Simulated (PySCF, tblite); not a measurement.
**C4H12BN3O2: geometry, infrared bands and NMR shifts**

Wanted: the infrared bands and NMR shifts of C4H12BN3O2 (`CNB(N)NC(=O)COC`), by calculation.

Computed with tblite 0.8.0 and PySCF 2.14.0, with density-fitted response routines of our own, on a single molecule in the gas phase. Atoms are numbered from 0 throughout.

## Step 1: Starting geometry

22 atoms, charge 0, multiplicity 1; geometry from: force field or distance geometry start.

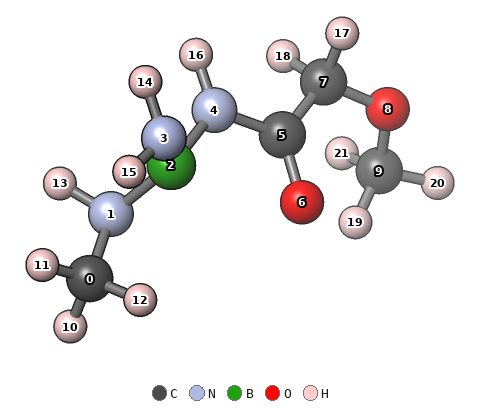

The starting geometry (carbon dark grey, nitrogen light blue, boron green, oxygen red, hydrogen pink), atoms numbered.

## Step 2: Optimising the geometry with GFN2-xTB

The job: settings as JSON, then the geometry in Å.

```
{"job": {"kind": "relax", "xc": "GFN2-xTB", "basis": "xTB"}, "charge": 0, "multiplicity": 1}
C      3.161400     1.205800    -0.561000
N      2.042100     0.325200    -0.947400
B      1.480700    -0.395900     0.270500
N      2.373200    -1.116900     1.269000
N      0.096200    -1.030900     0.100100
C     -1.086800    -0.257100     0.382000
O     -0.877900     0.922700     0.769000
C     -2.409100    -0.865600     0.220900
O     -3.481200    -0.076000     0.514000
C     -3.629900     1.075900    -0.225300
H      3.213300     2.057900    -1.284100
H      4.124600     0.697900    -0.614000
H      2.992200     1.654200     0.461700
H      2.467800    -0.355100    -1.633300
H      2.306100    -2.132000     1.015500
H      3.330400    -0.765200     1.283200
H     -0.033400    -2.009400    -0.229700
H     -2.439500    -1.733000     0.951300
H     -2.482700    -1.330300    -0.794600
H     -2.795500     1.795000    -0.171100
H     -4.585800     1.565000     0.133400
H     -3.776700     0.787100    -1.296000
```

Run with:

```console
> OMP_NUM_THREADS=1 python probes_run.py task.json out
```

This one command runs all jobs of the session in turn.

Log:

```text
step      E/eV     max force
  0    -892.37898    5.246
  1    -892.96921    3.633
  2    -893.21393    2.246
  3    -893.36812    0.846
  4    -893.46243    0.949
  5    -893.52140    0.962
  6    -893.67084    0.987
  7    -893.77787    1.053
  8    -893.88517    0.908
  9    -893.99321    0.839
 10    -894.08336    0.742
 11    -894.12599    1.476
 12    -894.19145    0.786
 13    -894.24200    0.535
 14    -894.30735    0.849
 15    -894.35747    0.819
 16    -894.40646    1.609
 17    -894.47233    1.087
 18    -894.51100    0.536
 19    -894.54251    0.450
 20    -894.57067    0.447
 21    -894.58437    0.880
 22    -894.59510    0.688
 23    -894.60959    0.193
 24    -894.61505    0.157
 25    -894.62486    0.172
 26    -894.62924    0.187
 27    -894.63571    0.183
 28    -894.64151    0.172
 29    -894.64887    0.189
 30    -894.65495    0.167
 31    -894.66065    0.159
 32    -894.66649    0.166
 33    -894.67394    0.211
 34    -894.68352    0.284
 35    -894.69444    0.304
 36    -894.70532    0.272
 37    -894.71574    0.245
 38    -894.72529    0.233
 39    -894.73278    0.351
 40    -894.73878    0.163
 41    -894.74327    0.141
 42    -894.74730    0.186
 43    -894.75172    0.175
 44    -894.75872    0.145
 45    -894.76516    0.165
 46    -894.76965    0.171
 47    -894.77587    0.166
 48    -894.78149    0.177
 49    -894.78526    0.298
 50    -894.79039    0.152
 51    -894.79509    0.133
 52    -894.80228    0.232
 53    -894.81019    0.228
 54    -894.81848    0.280
 55    -894.82830    0.290
 56    -894.83988    0.259
 57    -894.84879    0.377
 58    -894.85452    0.336
 59    -894.86461    0.248
 60    -894.87284    0.322
 61    -894.88582    0.316
 62    -894.89387    0.241
 63    -894.90430    0.258
 64    -894.91312    0.230
 65    -894.92072    0.217
 66    -894.92655    0.270
 67    -894.93215    0.190
 68    -894.93704    0.148
 69    -894.94064    0.161
 70    -894.94362    0.112
 71    -894.94657    0.128
 72    -894.94865    0.107
 73    -894.95044    0.097
 74    -894.95226    0.112
 75    -894.95384    0.116
 76    -894.95517    0.107
 77    -894.95637    0.085
 78    -894.95764    0.076
 79    -894.95850    0.065
 80    -894.95911    0.046
 81    -894.95958    0.055
 82    -894.96004    0.051
 83    -894.96045    0.065
 84    -894.96083    0.048
 85    -894.96119    0.038
 86    -894.96157    0.046
 87    -894.96199    0.048
 88    -894.96241    0.053
 89    -894.96283    0.063
 90    -894.96327    0.067
 91    -894.96382    0.065
 92    -894.96445    0.061
 93    -894.96506    0.060
 94    -894.96553    0.046
 95    -894.96593    0.055
 96    -894.96634    0.061
 97    -894.96676    0.062
 98    -894.96715    0.053
 99    -894.96751    0.042
100    -894.96791    0.055
101    -894.96844    0.060
102    -894.96909    0.068
103    -894.96966    0.077
104    -894.97013    0.077
105    -894.97060    0.055
106    -894.97119    0.056
107    -894.97180    0.059
108    -894.97237    0.052
109    -894.97282    0.051
110    -894.97323    0.055
111    -894.97364    0.051
112    -894.97405    0.049
113    -894.97447    0.047
114    -894.97492    0.058
115    -894.97544    0.052
116    -894.97597    0.065
117    -894.97648    0.073
118    -894.97693    0.055
119    -894.97737    0.051
120    -894.97768    0.049
121    -894.97789    0.029
122    -894.97801    0.030
123    -894.97810    0.023
124    -894.97818    0.021
125    -894.97824    0.017
126    -894.97829    0.018
127    -894.97834    0.018
128    -894.97841    0.024
129    -894.97850    0.025
130    -894.97859    0.019
131    -894.97866    0.021
132    -894.97872    0.020
133    -894.97878    0.020
134    -894.97885    0.022
135    -894.97893    0.022
136    -894.97898    0.018
137    -894.97902    0.014
138    -894.97906    0.019
139    -894.97912    0.026
140    -894.97925    0.032
141    -894.97945    0.037
142    -894.97970    0.041
143    -894.97992    0.036
144    -894.98009    0.030
145    -894.98022    0.035
146    -894.98038    0.035
147    -894.98053    0.027
148    -894.98066    0.018
149    -894.98072    0.018
150    -894.98084    0.018
151    -894.98093    0.023
152    -894.98103    0.025
153    -894.98114    0.023
154    -894.98129    0.028
155    -894.98146    0.027
156    -894.98157    0.024
157    -894.98166    0.025
158    -894.98174    0.021
159    -894.98192    0.022
160    -894.98205    0.025
161    -894.98222    0.023
162    -894.98234    0.022
163    -894.98244    0.020
164    -894.98255    0.023
165    -894.98268    0.025
166    -894.98282    0.030
167    -894.98300    0.032
168    -894.98326    0.038
169    -894.98364    0.057
170    -894.98418    0.067
171    -894.98494    0.095
172    -894.98657    0.105
173    -894.98822    0.079
174    -894.98919    0.192
175    -894.99204    0.108
176    -894.99514    0.088
177    -894.98925    0.403
178    -894.99864    0.098
179    -895.00066    0.111
180    -894.99746    0.406
181    -895.00557    0.121
182    -895.00819    0.108
183    -895.00693    0.304
184    -895.01495    0.142
185    -895.01747    0.100
186    -895.01816    0.290
187    -895.02184    0.104
188    -895.02267    0.122
189    -895.02454    0.080
190    -895.02653    0.108
191    -895.02798    0.112
192    -895.02929    0.238
193    -895.03099    0.123
194    -895.03251    0.146
195    -895.03487    0.139
196    -895.03675    0.128
197    -895.03810    0.136
198    -895.04039    0.202
199    -895.04359    0.199
200    -895.04716    0.408
201    -895.05379    0.204
202    -895.06074    0.187
203    -895.06041    0.499
204    -895.04698    0.824
205    -895.07123    0.363
206    -895.07251    0.433
207    -895.07912    0.758
208    -895.08773    0.361
209    -895.09566    0.221
210    -895.10104    0.242
211    -895.10810    0.322
212    -895.11808    0.389
213    -895.11469    0.278
214    -895.12079    0.315
215    -895.12522    0.159
216    -895.12792    0.156
217    -895.13133    0.140
218    -895.13545    0.262
219    -895.14033    0.219
220    -895.14256    0.175
221    -895.14462    0.155
222    -895.14764    0.122
223    -895.15025    0.145
224    -895.15183    0.117
225    -895.15347    0.096
226    -895.15434    0.095
227    -895.15494    0.064
228    -895.15566    0.054
229    -895.15656    0.054
230    -895.15702    0.061
231    -895.15753    0.072
232    -895.15803    0.073
233    -895.15851    0.061
234    -895.15888    0.045
235    -895.15921    0.045
236    -895.15961    0.049
237    -895.16015    0.058
238    -895.16071    0.062
239    -895.16108    0.034
240    -895.16127    0.036
241    -895.16143    0.037
242    -895.16167    0.039
243    -895.16202    0.043
244    -895.16245    0.052
245    -895.16290    0.058
246    -895.16340    0.069
247    -895.16400    0.072
248    -895.16463    0.089
249    -895.16515    0.052
250    -895.16548    0.069
251    -895.16576    0.035
252    -895.16607    0.032
253    -895.16645    0.041
254    -895.16675    0.042
255    -895.16698    0.049
256    -895.16716    0.043
257    -895.16738    0.028
258    -895.16760    0.042
259    -895.16790    0.039
260    -895.16821    0.048
261    -895.16849    0.039
262    -895.16873    0.054
263    -895.16900    0.043
264    -895.16936    0.047
265    -895.16983    0.048
266    -895.17037    0.059
267    -895.17090    0.054
268    -895.17143    0.050
269    -895.17196    0.051
270    -895.17243    0.042
271    -895.17277    0.055
272    -895.17304    0.046
273    -895.17329    0.037
274    -895.17359    0.032
275    -895.17382    0.040
276    -895.17407    0.044
277    -895.17430    0.031
278    -895.17449    0.029
279    -895.17462    0.020
280    -895.17471    0.020
281    -895.17476    0.016
282    -895.17479    0.013
283    -895.17482    0.014
284    -895.17484    0.012
285    -895.17487    0.014
286    -895.17490    0.014
287    -895.17493    0.011
288    -895.17496    0.014
289    -895.17498    0.016
290    -895.17500    0.015
291    -895.17503    0.012
292    -895.17507    0.014
293    -895.17511    0.015
294    -895.17515    0.018
295    -895.17518    0.012
296    -895.17520    0.011
297    -895.17522    0.011
298    -895.17523    0.010
```

Relaxation path: (not every step is listed)

| step | energy from step 0 (eV) | largest force (eV/Å) |
| --- | --- | --- |
| 0 | 0.0000 | 5.2457 |
| 1 | -0.5902 | 3.6328 |
| 2 | -0.8350 | 2.2460 |
| 3 | -0.9891 | 0.8463 |
| 4 | -1.0835 | 0.9491 |
| 5 | -1.1424 | 0.9620 |
| 6 | -1.2919 | 0.9868 |
| 7 | -1.3989 | 1.0527 |
| 8 | -1.5062 | 0.9081 |
| 36 | -2.3263 | 0.2723 |
| 64 | -2.5341 | 0.2299 |
| 92 | -2.5855 | 0.0612 |
| 120 | -2.5987 | 0.0492 |
| 148 | -2.6017 | 0.0185 |
| 176 | -2.6162 | 0.0875 |
| 204 | -2.6680 | 0.8238 |
| 232 | -2.7791 | 0.0729 |
| 260 | -2.7892 | 0.0477 |
| 288 | -2.7960 | 0.0139 |
| 293 | -2.7961 | 0.0149 |
| 294 | -2.7962 | 0.0175 |
| 295 | -2.7962 | 0.0120 |
| 296 | -2.7962 | 0.0112 |
| 297 | -2.7962 | 0.0110 |
| 298 | -2.7963 | 0.0100 |

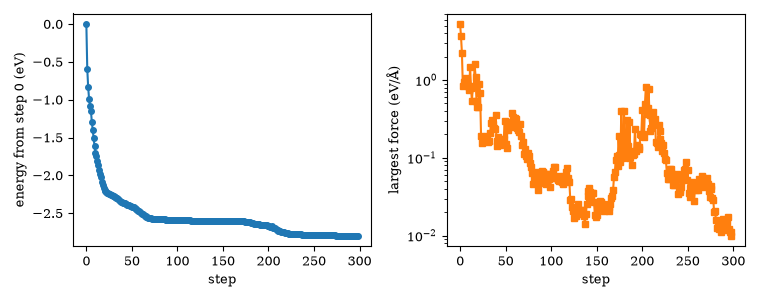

Energy and largest force along the relaxation.

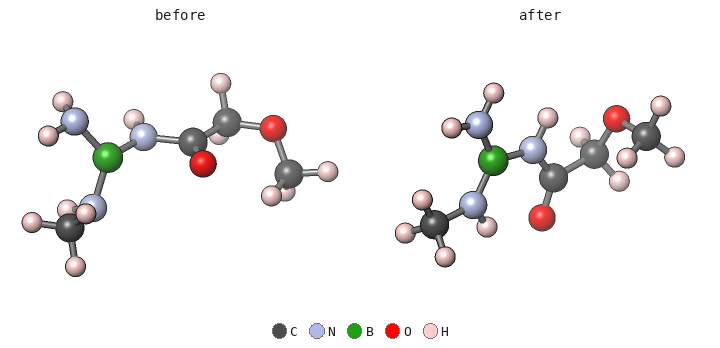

The geometry before (left) and after (right).

Close pairs (by a distance rule), those that changed most:

| bond | before (Å) | after (Å) | change (Å) |
| --- | --- | --- | --- |
| N1–B2 | 1.523 | 1.394 | -0.129 |
| B2–N3 | 1.521 | 1.409 | -0.112 |
| N4–C5 | 1.441 | 1.343 | -0.098 |
| C5–C7 | 1.464 | 1.538 | +0.074 |
| B2–N4 | 1.533 | 1.470 | -0.063 |
| C7–O8 | 1.363 | 1.410 | +0.047 |
| N3–H14 | 1.048 | 1.003 | -0.046 |
| N1–H13 | 1.056 | 1.011 | -0.045 |

The final coordinates are the input of the step that follows.

## Step 3: Infrared spectrum with GFN2-xTB

The job: settings as JSON, then the geometry in Å.

```
{"job": {"kind": "ir", "xc": "GFN2-xTB", "basis": "xTB"}, "charge": 0, "multiplicity": 1}
C      3.382087     0.889869    -0.632347
N      2.012732     0.443773    -0.636506
B      1.278552    -0.206672     0.354201
N      1.773817    -0.559278     1.625218
N     -0.124120    -0.546550     0.077049
C     -0.833128    -0.310435    -1.039424
O     -0.413190     0.227759    -2.047772
C     -2.283873    -0.816131    -0.963016
O     -2.795051    -0.862488     0.350256
C     -3.141789     0.406905     0.854443
H      3.971414     0.361244    -1.389069
H      3.833223     0.707755     0.341115
H      3.442672     1.962107    -0.843698
H      1.527682     0.626504    -1.504586
H      1.228477    -1.043271     2.313372
H      2.720554    -0.400389     1.912911
H     -0.657626    -1.011648     0.800606
H     -2.301542    -1.845544    -1.334614
H     -2.910853    -0.198515    -1.618573
H     -2.280445     1.083639     0.876453
H     -3.506044     0.246923     1.867508
H     -3.933960     0.863829     0.250260
```

Log:

```text
mode    cm-1     km/mol
  1      40.6      0.47
  2      58.0      0.06
  3      61.1      2.70
  4      96.1      8.33
  5     117.8      2.99
  6     127.9      0.15
  7     168.8      4.89
  8     176.3      0.49
  9     214.4      8.73
 10     271.3     11.60
 11     313.9    181.24
 12     330.2      5.94
 13     388.1      4.88
 14     415.0     10.71
 15     445.8     14.71
 16     484.5      5.56
 17     510.5     21.26
 18     578.4     11.65
 19     645.5     13.49
 20     662.1    128.94
 21     702.1    141.41
 22     777.4      2.37
 23     827.3     11.91
 24     920.6     33.22
 25     952.1     25.48
 26     990.3     12.17
 27    1084.5     33.65
 28    1103.1     36.14
 29    1112.4      1.22
 30    1119.6     36.04
 31    1132.9     12.47
 32    1144.8     29.42
 33    1205.7     76.85
 34    1211.8     43.04
 35    1238.9     13.47
 36    1293.6      8.79
 37    1340.3     26.44
 38    1406.0     51.76
 39    1414.4     56.34
 40    1417.9    636.19
 41    1434.4     25.92
 42    1469.3      7.40
 43    1483.4      3.27
 44    1488.7     33.35
 45    1490.3     53.40
 46    1510.7     86.19
 47    1545.5    277.13
 48    1741.1    513.10
 49    2911.6     40.24
 50    2916.3     42.68
 51    2917.0     54.85
 52    2936.1     37.12
 53    2946.3     78.07
 54    2954.7     21.71
 55    3023.4     38.80
 56    3028.7     19.53
 57    3406.0     13.26
 58    3416.4     36.33
 59    3537.4      1.26
 60    3576.4      0.74
```

The strongest bands and the atoms that carry them (share of the mass-weighted mode):

| cm⁻¹ | km/mol | atoms |
| --- | --- | --- |
| 314 | 181.2 | H14 50 %, H15 29 %, N3 19 % |
| 662 | 128.9 | H13 73 % |
| 702 | 141.4 | H16 86 % |
| 1418 | 636.2 | N4 29 %, H16 19 %, C5 15 % |
| 1511 | 86.2 | H10 17 %, H12 17 %, N1 17 %, H14 16 % |
| 1546 | 277.1 | H15 28 %, H14 24 %, B2 17 %, N3 15 % |
| 1741 | 513.1 | C5 65 %, O6 30 % |
| 2946 | 78.1 | H12 62 %, H10 33 % |

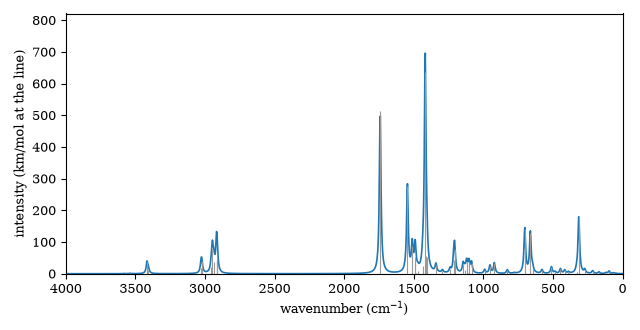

The infrared spectrum from these modes, unscaled. Lines are broadened to a width of 14 cm⁻¹ (Lorentzian).

## Step 4: Nuclear shieldings: PBE0/pcSseg-1

Same as in step 3 but for these lines:

```diff
@@ -1,2 +1,2 @@
-{"job": {"kind": "ir", "xc": "GFN2-xTB", "basis": "xTB"}, "charge": 0, "multiplicity": 1}
+{"job": {"kind": "nmr", "xc": "PBE0", "basis": "pcSseg-1"}, "charge": 0, "multiplicity": 1}
 C      3.382087     0.889869    -0.632347
```

With the program's defaults for keys left out, this is: GIAO PBE0/pcSseg-1 NMR shielding, non-relativistic, gas phase.

Log:

```text
coarse grid: 18232 points
cycle   1  E = -498.4368595598  dE =  1.506e+00  |g| = 1.011e+00  |ddm| = 4.008e+00
cycle   2  E = -498.0121966085  dE =  4.247e-01  |g| = 1.808e+00  |ddm| = 2.237e+00
cycle   3  E = -498.6177062751  dE = -6.055e-01  |g| = 3.008e-01  |ddm| = 1.675e+00
cycle   4  E = -498.6349778612  dE = -1.727e-02  |g| = 9.118e-02  |ddm| = 2.839e-01
cycle   5  E = -498.6363782344  dE = -1.400e-03  |g| = 2.737e-02  |ddm| = 7.565e-02
cycle   6  E = -498.6365279799  dE = -1.497e-04  |g| = 6.703e-03  |ddm| = 2.485e-02
cycle   7  E = -498.6365353719  dE = -7.392e-06  |g| = 2.065e-03  |ddm| = 5.177e-03
final grid: 175896 points
cycle   8  E = -498.7064070466  dE = -2.735e-05  |g| = 1.828e-02  |ddm| = 3.427e-02
cycle   9  E = -498.7062924675  dE =  1.146e-04  |g| = 3.094e-02  |ddm| = 3.138e-02
cycle  10  E = -498.7064671271  dE = -1.747e-04  |g| = 4.127e-03  |ddm| = 2.209e-02
cycle  11  E = -498.7064703234  dE = -3.196e-06  |g| = 4.462e-04  |ddm| = 2.937e-03
cycle  12  E = -498.7064703557  dE = -3.225e-08  |g| = 1.929e-04  |ddm| = 5.047e-04
cycle  13  E = -498.7064703627  dE = -6.995e-09  |g| = 4.780e-05  |ddm| = 1.806e-04
cycle  14  E = -498.7064703631  dE = -4.411e-10  |g| = 1.319e-05  |ddm| = 4.282e-05
converged SCF energy = -498.7064703631

GIAO shielding tensors (ppm)
atom      isotropic    diamagn.    paramagn.     s11        s22        s33       span
  0 C      156.916     239.341     -82.425    133.121    152.535    185.091     51.970
  1 N      207.023     327.497    -120.474    159.094    227.211    234.765     75.671
  2 B       81.513     198.565    -117.052     50.603     90.930    103.005     52.402
  3 N      223.165     319.044     -95.880    195.089    219.471    254.933     59.845
  4 N      133.224     333.638    -200.414      0.649    191.864    207.158    206.508
  5 C        9.717     248.938    -239.221    -74.358     14.049     89.460    163.819
  6 O      -79.913     404.572    -484.485   -381.771   -199.297    341.330    723.101
  7 C      109.081     249.279    -140.198     81.501     98.100    147.642     66.141
  8 O      310.916     397.190     -86.274    273.384    320.306    339.057     65.673
  9 C      126.982     247.197    -120.215     93.420    104.018    183.509     90.089
 10 H       28.742      26.073       2.669     23.413     26.622     36.190     12.777
 11 H       29.218      28.577       0.641     24.367     29.207     34.079      9.713
 12 H       28.756      27.069       1.688     23.452     26.749     36.069     12.617
 13 H       26.509      37.407     -10.898     14.119     28.260     37.147     23.028
 14 H       30.232      33.683      -3.452     23.474     28.204     39.017     15.542
 15 H       29.966      32.170      -2.205     22.265     28.581     39.051     16.786
 16 H       25.559      37.919     -12.361     19.408     25.018     32.250     12.841
 17 H       27.502      28.922      -1.420     24.139     26.389     31.977      7.838
 18 H       28.321      30.259      -1.937     24.447     28.368     32.150      7.703
 19 H       28.386      32.708      -4.322     23.914     28.395     32.848      8.935
 20 H       28.026      29.185      -1.159     24.461     25.247     34.370      9.909
 21 H       28.522      28.272       0.250     24.836     26.020     34.710      9.874
```

It took 83 s on 1 thread of Arm Neoverse N1, shared host; peak memory 1.1 GiB.

The references, computed at this level on geometries of the same kind, shield at (ppm): ¹H TMS 31.72, ¹³C TMS 186.9, ¹⁵N NH3 267.7, ¹⁷O H2O 336.1, ¹¹B BF3·OEt2 100.1. Their shielding less the atom's gives the shift. The references are single molecules in the gas phase, so shifts against H2O, NH3, PH3, H3PO4 or CFCl3 are not on the usual liquid scales and can be off by tens of ppm. Atoms listed in one row are averaged.

| atoms | environment | σ (ppm) | δ (ppm) | δ scaled to CDCl3 |
| --- | --- | --- | --- | --- |
| C5 | amide carbonyl carbon | 9.7 | 177.2 | 171.0 |
| C7 | sp3 CH2 bonded to O, α to a carbonyl | 109.1 | 77.8 | 74.1 |
| C9 | methyl carbon bonded to O | 127.0 | 59.9 | 56.6 |
| C0 | methyl carbon bonded to N | 156.9 | 30.0 | 27.4 |
| H16 | hydrogen on an amide-type nitrogen | 25.56 | 6.16 | – |
| H13 | hydrogen on a nitrogen bonded to C, B | 26.51 | 5.21 | – |
| H17, H18 | hydrogen on an sp3 CH2 bonded to O, α to a carbonyl | 27.91 | 3.81 | 3.69 |
| H19, H20, H21 | hydrogen on a methyl carbon bonded to O | 28.31 | 3.41 | 3.32 |
| H10, H11, H12 | hydrogen on a methyl carbon bonded to N | 28.91 | 2.81 | 2.76 |
| H14, H15 | hydrogen on a nitrogen bonded to B | 30.10 | 1.62 | – |
| N4 | amide-type nitrogen | 133.2 | 134.5 | – |
| N1 | nitrogen bonded to C, B, H | 207.0 | 60.7 | – |
| N3 | nitrogen bonded to B, 2 H | 223.2 | 44.6 | – |
| B2 | boron bonded to 3 N | 81.5 | 18.6 | – |
| O6 | amide-type carbonyl oxygen | -79.9 | 416.0 | – |
| O8 | ether oxygen | 310.9 | 25.2 | – |

The scaled column applies a straight-line fit of computed shieldings to shifts measured in CDCl3 (root-mean-square error 0.16 ppm for H, 1.9 ppm for C).

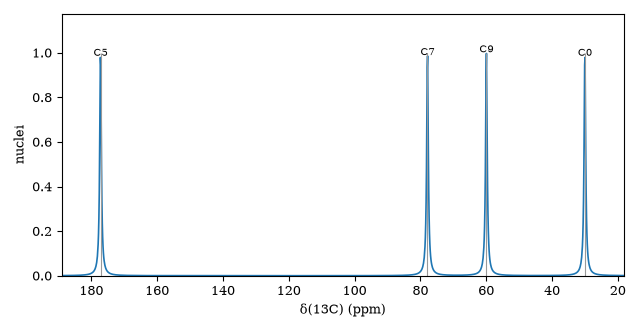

¹³C lines at the computed shifts, without couplings. Lines are broadened to a width of 0.59 ppm (Lorentzian).

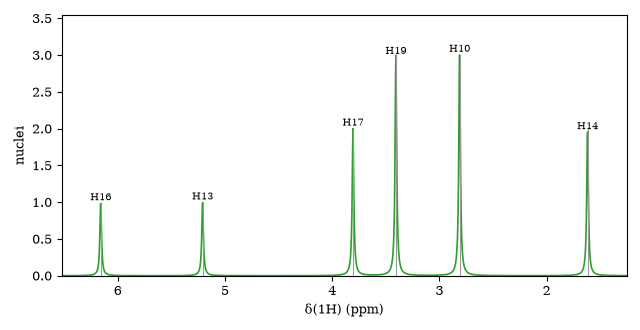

¹H lines at the computed shifts, without couplings. Lines are broadened to a width of 0.02 ppm (Lorentzian).

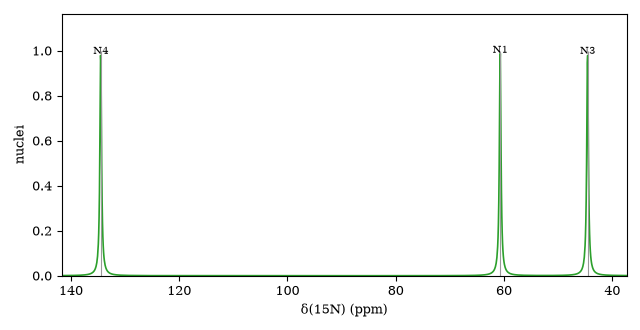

¹⁵N lines at the computed shifts, without couplings. Lines are broadened to a width of 0.36 ppm (Lorentzian).

The run also stored atomic charges by several schemes (e):

| atoms | Mulliken | IAO | Hirshfeld | ESP fit |
| --- | --- | --- | --- | --- |
| C0 | -0.08 | -0.29 | -0.06 | -0.14 |
| N1 | -0.56 | -0.44 | -0.20 | -0.53 |
| B2 | 0.55 | 0.34 | 0.19 | 0.62 |
| N3 | -0.50 | -0.61 | -0.28 | -1.06 |
| N4 | -0.50 | -0.41 | -0.17 | -0.62 |
| C5 | 0.34 | 0.42 | 0.17 | 0.61 |
| O6 | -0.45 | -0.50 | -0.27 | -0.60 |
| C7 | 0.07 | -0.11 | -0.01 | -0.14 |
| O8 | -0.53 | -0.39 | -0.14 | -0.33 |
| C9 | -0.04 | -0.21 | -0.04 | -0.12 |

Hirshfeld charges:

C0 -0.06; N1 -0.20; B2 0.19; N3 -0.28; N4 -0.17; C5 0.17; O6 -0.27; C7 -0.01; O8 -0.14; C9 -0.04; H10 0.04; H11 0.04; H12 0.04; H13 0.09; H14 0.12; H15 0.12; H16 0.11; H17 0.06; H18 0.04; H19 0.04; H20 0.05; H21 0.04

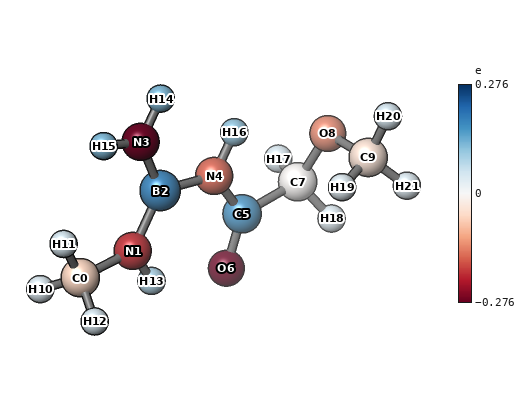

Hirshfeld charges, as colours on the atoms.

Mayer bond orders: C0–N1 0.98, N1–B2 1.24, B2–N3 1.19, B2–N4 0.93, N4–C5 1.20, C5–O6 1.87, C5–C7 0.96, C7–O8 0.94, O8–C9 0.91.

## Step 5: Outcome

| quantity | value |
| --- | --- |
| strongest single infrared mode (GFN2-xTB) | 1418 cm⁻¹, 636 km/mol |
| zero-point energy (GFN2-xTB) | 111.8 kcal/mol |
| ¹³C shifts against TMS (PBE0/pcSseg-1) | 177.2, 77.8, 59.9, 30.0 ppm |
| ¹H shifts against TMS (PBE0/pcSseg-1, means over atoms taken as alike) | 6.16, 5.21, 3.81, 3.41, 2.81, 1.62 ppm |
| ¹⁵N shifts against NH3 (PBE0/pcSseg-1) | 134.5, 60.7, 44.6 ppm |
| ¹¹B shifts against BF3·OEt2 (PBE0/pcSseg-1) | 18.6 ppm |
| ¹⁷O shifts against H2O (PBE0/pcSseg-1) | 416.0, 25.2 ppm |

The optimisation took 298 steps and gained 2.796 eV; among the close pairs (by a distance rule), N1–B2 changed most, from 1.523 to 1.394 Å. No mode is imaginary among the 60: a minimum at this level. GFN2-xTB is a fitted tight-binding method: band positions and strengths are rough. Its intensities can rank the bands wrongly. At PBE0/pcSseg-1: The largest span, 723 ppm, is at O6, where the paramagnetic term is -484 ppm.
